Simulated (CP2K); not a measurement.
# GaHClOF (SMILES [OH][Ga]([F])[Cl]) at PM6

Aim: the vertical electron affinity of GaHClOF at PM6, from 2 runs. 

The results are computed with CP2K 2026.2.

5 further runs of the same task are left out: 1 that didn't finish, 4 set aside as unsound or not needed. Runs told in other sessions of the task aren't counted.

## Step 1: Starting point

The species is GaHClOF (5 atoms), meant as a singlet with charge 0. As SMILES, `[OH][Ga]([F])[Cl]`. The shape is that of a PBE0-D4/def2-TZVP optimisation. This is one conformer, not always the lowest.

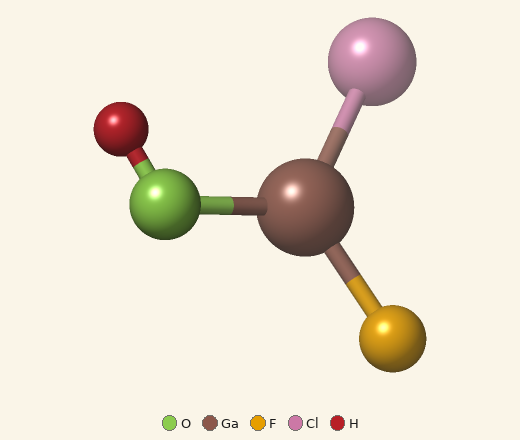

Viewed from a chosen angle; oxygen green, gallium brown, fluorine amber, chlorine pink, hydrogen red.

## Step 2: A single-point energy at PM6

The input, mol.inp:

```
&global
   project_name mol
   run_type ENERGY
   print_level MEDIUM
&end

&force_eval
   method Quickstep
   &dft
      &qs
         method PM6
         eps_default 1.0E-10
         &se
            &coulomb
               cutoff [angstrom] 50
               rc_range [angstrom] 0
            &end
            &exchange
               cutoff [angstrom] 50
               rc_range [angstrom] 0
            &end
         &end
      &end
      &poisson
         periodic NONE
         poisson_solver ANALYTIC
      &end
      &scf
         scf_guess ATOMIC
         eps_scf 1.0E-06
         max_scf 100
         added_mos 8
         &diagonalization
            algorithm STANDARD
         &end
         &mixing
            method DIRECT_P_MIXING
            alpha 0.4
         &end
      &end
      &print
         &moments
            periodic F
            reference COM
            max_moment 1
         &end
         &mo ON
            energies T
            occupation_numbers T
            ndigits 6
            &each
               qs_scf 0
            &end
            add_last NUMERIC
         &end
         &hirshfeld OFF
         &end
      &end
   &end
   &subsys
      &cell
         abc 9.4 11.1 11.6
         periodic NONE
      &end
      &coord
         O     -0.411400    -1.212900     0.567400
         Ga     0.024700     0.194000    -0.397200
         F     -0.341800     0.143700    -2.089800
         Cl     0.960300     1.923100     0.382300
         H     -0.182000    -1.121400     1.495800
      &end
      &topology
         &center_coordinates
         &end
      &end
   &end
&end
```

Run with:

```bash
$ OMP_NUM_THREADS=1 cp2k.psmp -i mol.inp > mol.out 2>&1
```

Output:

```text
CP2K| version string:                                       CP2K version 2026.2
[...]
 GLOBAL| Method name                                                        CP2K
[...]
 GLOBAL| Run type                                                         ENERGY
[...]
                             - Atoms:                                          5
[...]
                             - Spherical basis functions:                     22
[...]
 Number of electrons:                                                         24
[...]
     1 P_Mix/Diag. 0.40E+00    0.0     0.70583091       -36.9169319965 -3.69E+01
[...]
    19 DIIS/Diag.  0.15E-06    0.0     0.00000034       -40.1515568609 -5.12E-12
  *** SCF run converged in    19 steps ***
  Core-core repulsion energy [eV]:                           1079.85962039358515
  Core Hamiltonian energy [eV]:                             -1811.65217300081895
  Two-electron integral energy [eV]:                         -721.57374714426396
  Electronic energy [eV]:                                   -2172.43904657295116
  Total energy [eV]:                                        -1092.57942617936578
  Atomic reference energy [eV]:                              1086.38211819887715
  Heat of formation [kcal/mol]:                              -142.91332843606867
[...]
 SE_DIPOLE| Moment [Debye]         -0.53983953      -0.18342925      -2.25596758
 SE_DIPOLE| Derivative [a.u.]       0.00000000       0.00000000       0.00000000
 ENERGY| Total FORCE_EVAL ( QS ) energy [hartree]            -40.151556860865803
[...]
```

It took 0.83 s on 1 thread of Intel Xeon 6975P-C (Granite Rapids), shared host; peak memory 0.18 GiB.

## Step 3: The doublet anion

The input, gas.inp:

```
&FORCE_EVAL
    METHOD QS
    &DFT
        CHARGE -1
        MULTIPLICITY 2
        UKS T
        &QS
            METHOD PM6
            EPS_DEFAULT 1.0E-10
            &SE
                &COULOMB
                    CUTOFF [angstrom] 50
                    RC_RANGE [angstrom] 0
                &END COULOMB
                &EXCHANGE
                    CUTOFF [angstrom] 50
                    RC_RANGE [angstrom] 0
                &END EXCHANGE
            &END SE
        &END QS
        &POISSON
            PERIODIC NONE
            POISSON_SOLVER ANALYTIC
        &END POISSON
        &SCF
            SCF_GUESS ATOMIC
            EPS_SCF 1.0E-06
            MAX_SCF 100
            ADDED_MOS 8
            &DIAGONALIZATION
                ALGORITHM STANDARD
            &END DIAGONALIZATION
            &MIXING
                METHOD DIRECT_P_MIXING
                ALPHA 0.4
            &END MIXING
        &END SCF
        &PRINT
            &MOMENTS
                PERIODIC F
                REFERENCE COM
                MAX_MOMENT 1
            &END MOMENTS
            &MO ON
                ENERGIES T
                OCCUPATION_NUMBERS T
                NDIGITS 6
                &EACH
                    QS_SCF 0
                &END EACH
                ADD_LAST NUMERIC
            &END MO
            &HIRSHFELD OFF
            &END HIRSHFELD
        &END PRINT
    &END DFT
    &SUBSYS
        &CELL
            ABC [angstrom] 9.4 11.1 11.6
            PERIODIC NONE
        &END CELL
        &COORD
            O     -0.411400    -1.212900     0.567400
            Ga     0.024700     0.194000    -0.397200
            F     -0.341800     0.143700    -2.089800
            Cl     0.960300     1.923100     0.382300
            H     -0.182000    -1.121400     1.495800
        &END COORD
        &TOPOLOGY
            &CENTER_COORDINATES
            &END CENTER_COORDINATES
        &END TOPOLOGY
    &END SUBSYS
&END FORCE_EVAL
&GLOBAL
    PROJECT gas
    RUN_TYPE ENERGY
    PRINT_LEVEL MEDIUM
&END GLOBAL
```

Run with:

```bash
$ OMP_NUM_THREADS=1 cp2k.psmp -i gas.inp > gas.out 2>&1
```

Output:

```text
CP2K| version string:                                       CP2K version 2026.2
[...]
 GLOBAL| Method name                                                        CP2K
[...]
 GLOBAL| Run type                                                         ENERGY
[...]
                             - Atoms:                                          5
[...]
                             - Spherical basis functions:                     22
[...]
 Number of electrons:                                                         13
[...]
     1 P_Mix/Diag. 0.40E+00    0.0     0.57016983       -36.4029862051 -3.64E+01
[...]
    19 DIIS/Diag.  0.12E-06    0.0     0.00000044       -40.2372232000 -4.10E-12
  *** SCF run converged in    19 steps ***
  Core-core repulsion energy [eV]:                           1079.85962039358515
  Core Hamiltonian energy [eV]:                             -1872.66765702462681
  Two-electron integral energy [eV]:                         -604.20497836951859
  Electronic energy [eV]:                                   -2174.77014620938598
  Total energy [eV]:                                        -1094.91052581580084
  Atomic reference energy [eV]:                              1086.38211819887715
  Heat of formation [kcal/mol]:                              -196.66976736211404
[...]
 SE_DIPOLE| Moment [Debye]         -0.33998744       0.18682357      -2.08915324
 SE_DIPOLE| Derivative [a.u.]       0.00000000       0.00000000       0.00000000
 ENERGY| Total FORCE_EVAL ( QS ) energy [hartree]            -40.237223199951067
[...]
```

It took 0.83 s on 1 thread of Intel Xeon 6975P-C (Granite Rapids), shared host; peak memory 0.18 GiB.

## Step 4: Outcome

At PM6:

| quantity | value |
| --- | --- |
| singlet GaHClOF: total energy | -40.15156 Eh |
| singlet GaHClOF: dipole moment | 2.33 D |
| singlet GaHClOF: HOMO energy | -12.02 eV |
| singlet GaHClOF: LUMO energy | -2.04 eV |
| singlet GaHClOF: HOMO–LUMO gap | 9.98 eV |
| singlet GaHClOF: heat of formation | -142.9 kcal/mol |
| doublet anion: total energy | -40.23722 Eh |
| doublet anion: HOMO energy (highest over α and β) | -2.61 eV |
| doublet anion: LUMO energy (lowest over α and β) | 5.02 eV |
| doublet anion: heat of formation | -196.7 kcal/mol |
| vertical electron affinity (to the doublet anion) | 2.331 eV |

At fixed nuclei the extra electron is bound by 2.33 eV (54 kcal/mol). A minimal valence basis can't be trusted even for the sign of an electron affinity.
